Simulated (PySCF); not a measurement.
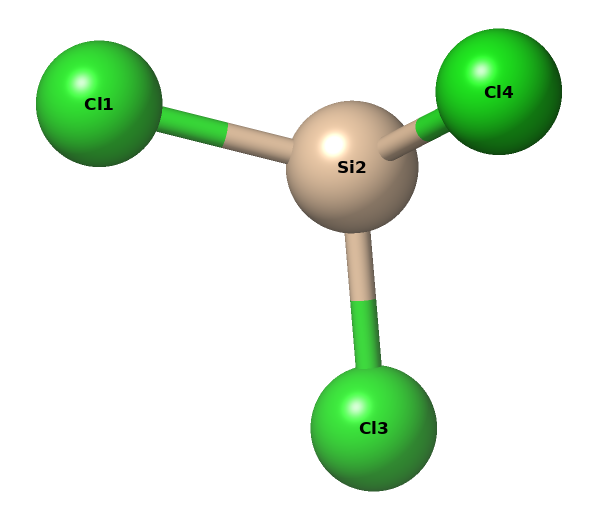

The species is neutral and a spin doublet. Computed geometry: GFN2-xTB optimisation. No frequency run is at hand to confirm it as a minimum. Method: UKS B3LYP, pcH-1 on Cl Si, non-relativistic (PySCF 2.14.0).

Give the isotropic hyperfine couplings (Fermi-contact term alone) of Cl1, Si2, Cl3, Cl4.

| atom | isotope | a_iso (MHz) |
| --- | --- | --- |
| Cl1 | 35Cl | 33.1 |
| Si2 | 29Si | −1170.0 |
| Cl3 | 35Cl | 33.0 |
| Cl4 | 35Cl | 33.1 |

The geometry is semi-empirical. Around Si such bond lengths and angles can be off by a tenth of an ångström or more and by several degrees, and values that hang on the shape move with them.

Run time: the PySCF run behind this (4 atoms in its input) needed 14 s (wall time) on one thread (processor not recorded).
